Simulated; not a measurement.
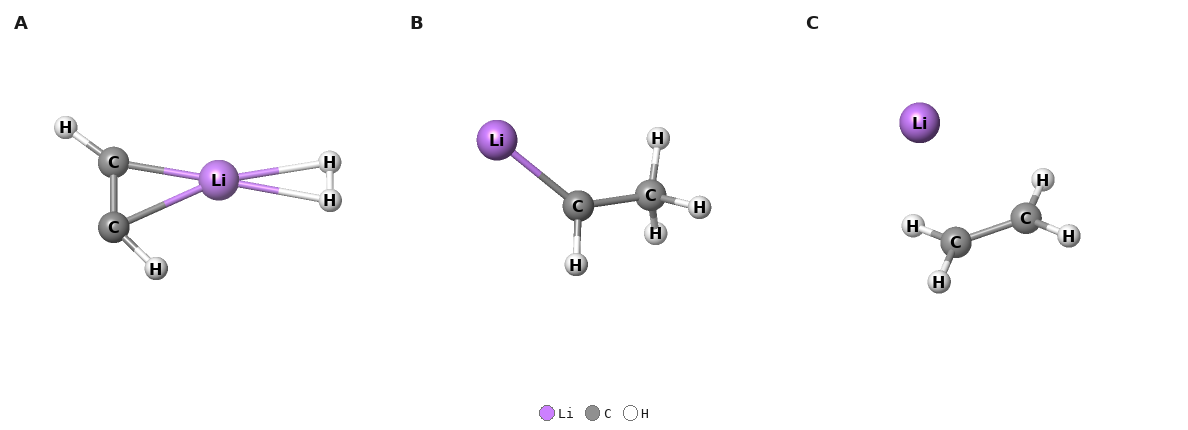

3 stationary structures of one formula. The species is neutral and a spin doublet. Geometries: PBE0-D4/def2-TZVP. Electronic energies: ωB97M-V/def2-TZVPP, without zero-point energy. No frequency run is at hand to confirm each as a minimum. Each is one conformer, not always the lowest.

### Which structure is the most stable?

C is lowest (Cs); B lies 59.7 kJ/mol above it (Cs), A lies 182.9 kJ/mol above it (Cs).

Timing: 3 timed runs behind this (wB97M-V/def2-TZVPP; inputs of 7 atoms) needed 7 to 8.5 s of wall time each, on 2 threads of Arm Neoverse V2. The hosts were shared with other jobs. The program was a development build.
